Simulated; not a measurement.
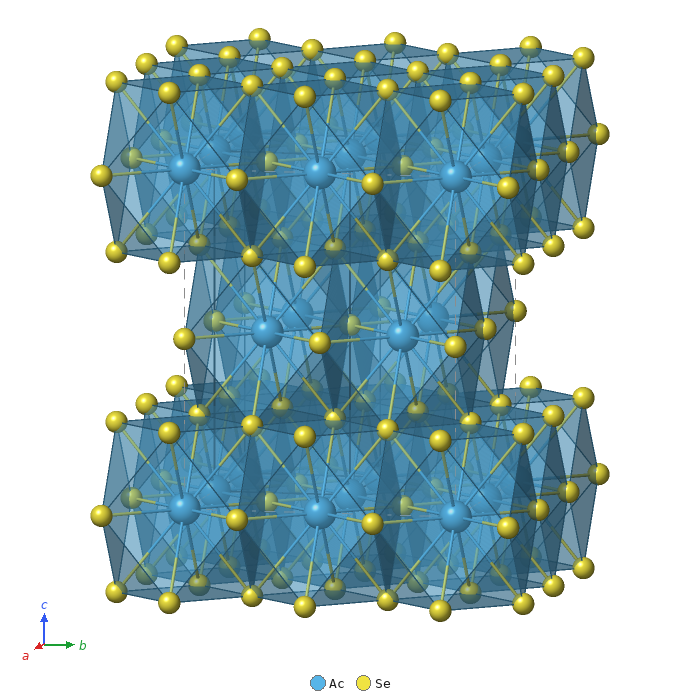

Polyhedra are drawn about Ac (bonds: Ac–Se below 3.8 Å); other atoms are plain spheres.

System AcSe₃ (space group I4/mmm, No. 139); source of the atomic positions: the end point of a relaxation at fixed volume with the program, DFT PBEsol, scalar-relativistic, plane waves, PAW.

### What figure surrounds each Ac atom, and what does it share with the other drawn polyhedra?

Ac: AcSe12 cuboctahedron, sharing faces with four neighbours, edges with eight neighbours and corners with four neighbours.

### What is the connectivity of the polyhedra: isolated, groups, chains, layers or framework?

They form a three-dimensional framework of corner-, edge- and face-sharing cuboctahedra.

Cost: the PBEsol fixed-volume relaxation behind this (4 atoms in its input) needed 52 s on 4 threads (processor not recorded). The program was a development build.
